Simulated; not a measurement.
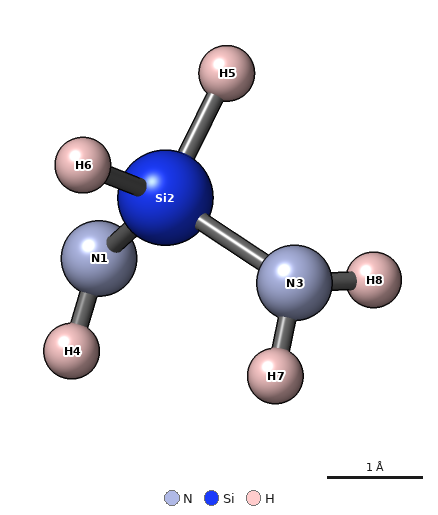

SiN2H5 (charge −1), before the relaxation. A ball-and-stick model, seen at a tilt.

The run was meant to prepare an end point of a later path (torsion) calculation, from a guessed geometry; whether the relaxed structure still is that end point isn't judged here.

Computed with RKS PBE/def2-SVP.

The input:
```yaml
crystal:
  periodic: [false, false, false]
  atoms:
    - { symbol: "N", position_ang: [-1.25667, 0.41619, -1.27387] }
    - { symbol: Si, position_ang: [0.08925, 0.48935, -0.32804] }
    - { symbol: "N", position_ang: [0.60322, -0.99954, 0.53611] }
    - { symbol: H, position_ang: [-2.09049, 0.0244, -0.83926] }
    - { symbol: H, position_ang: [1.29861, 0.78837, -1.14795] }
    - { symbol: H, position_ang: [0.18593, 1.54582, 0.80087] }
    - { symbol: H, position_ang: [-0.14208, -1.44584, 1.05846] }
    - { symbol: H, position_ang: [0.96393, -1.69406, -0.1073] }
total_charge: -1
basis:
  gaussian: { orbitals: def2-SVP }
hamiltonian:
  xc: pbe
relax:
  f_tol: 0.015
  max_steps: 40
```

Launched with:
```bash
dft run input.yaml --threads 1 --pin off --max-ram 2048MiB --backend cpu --events-out ev --progress --plain --runs-dir out
```

Q: Where does the relaxation end?

A: After 11 accepted moves (14 points after the start) the energy has fallen by 0.177 eV. The largest force component goes from 1.1 to 0.0077 eV/Å. The line search rejected the trial steps at points 3, 5, 12 of the run, counted from 0. The atom that moves furthest after the best rigid fit is H7 (0.36 Å). Largest moves by element: H 0.36 Å, N 0.16 Å, Si 0.05 Å. Among the contacts that change: Si2–N3 1.797 → 1.847 Å, Si2–H5 1.491 → 1.531 Å, N1–Si2 1.647 → 1.679 Å, N3–H7 1.014 → 1.034 Å. Among the angles between lasting bonds that change: Si2–N3–H7 113.7° → 107.2°, N3–Si2–H6 101.3° → 95.5°, Si2–N1–H4 116.2° → 110.6°. Among other motions, groups turn about Si2–N3 by about 30°.

Step by step:

```
step  E − E(0), eV  largest force component, eV/Å      note
   0        0.0000                         1.0737          
   1       -0.1125                         0.5865          
   2       -0.1321                         1.1727          
   3       -0.1276                         0.5415  rejected
   4       -0.1680                         0.1757          
   5       -0.1249                         0.7013  rejected
   6       -0.1715                         0.0287          
   7       -0.1737                         0.0274          
   8       -0.1749                         0.1039          
   9       -0.1758                         0.0881          
  10       -0.1762                         0.0262          
  11       -0.1764                         0.0222          
  12       -0.1731                         0.2548  rejected
  13       -0.1765                         0.0063          
  14       -0.1765                         0.0077
```

The structure at the end:

```xyz
8

N    -1.2250    0.3543   -1.4148
Si    0.0814    0.4522   -0.3647
N     0.7579   -1.0286    0.5067
H    -2.0945    0.1288   -0.8947
H     1.3083    0.9312   -1.1445
H     0.0661    1.3759    0.9008
H     0.0936   -1.2679    1.2625
H     0.6639   -1.8212   -0.1522
```

The end point in the same view:

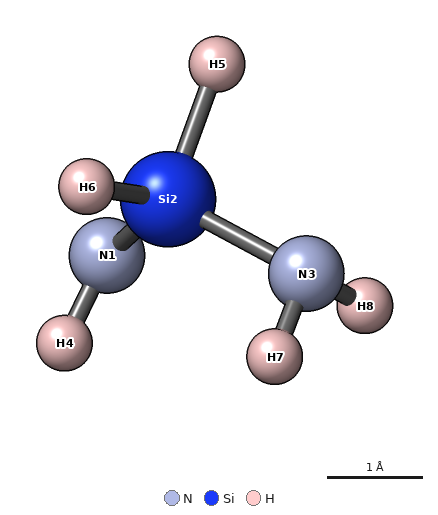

Limits of the set-up: the basis has no diffuse functions, which an anion needs.

Timing: the PBE/def2-SVP relaxation behind this (8 atoms in its input) needed 53 s of wall time on one thread of Intel Xeon at 2.5 GHz (Skylake/Cascade Lake), with a peak memory of 0.13 GiB. The host was shared, so the time is rough. The program was a development build.
